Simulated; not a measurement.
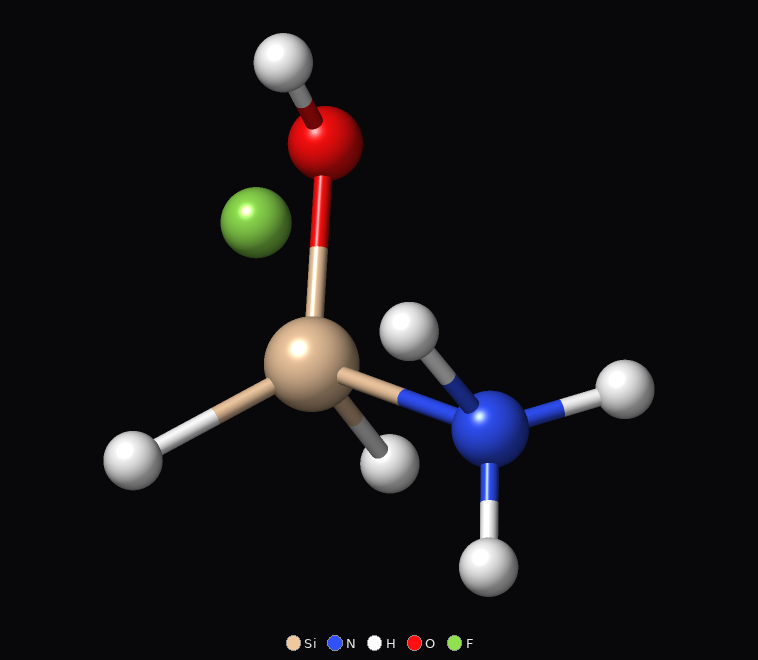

Sticks follow a distance rule. Harmonic vibrations computed with RKS PBE0-D4/def2-TZVP at a stationary point of the same level.

> Minimum or transition state?

A first-order saddle point: one imaginary frequency, 444i cm⁻¹.

> List the wavenumbers.

24 modes: 444i, 172, 275, 337, 493, 554, 590, 654, 703, 762, 870, 932, 956, 992, 1037, 1097, 1552, 1599, 2133, 2189, 2277, 3541, 3629, 3817 cm⁻¹.

The PBE0-D4/def2-TZVP vibrational analysis behind this (10 atoms in its input) took 3.1 min of wall time on 4 threads of Intel Xeon at 2.5 GHz. The host was shared with other jobs. The program was a development build.
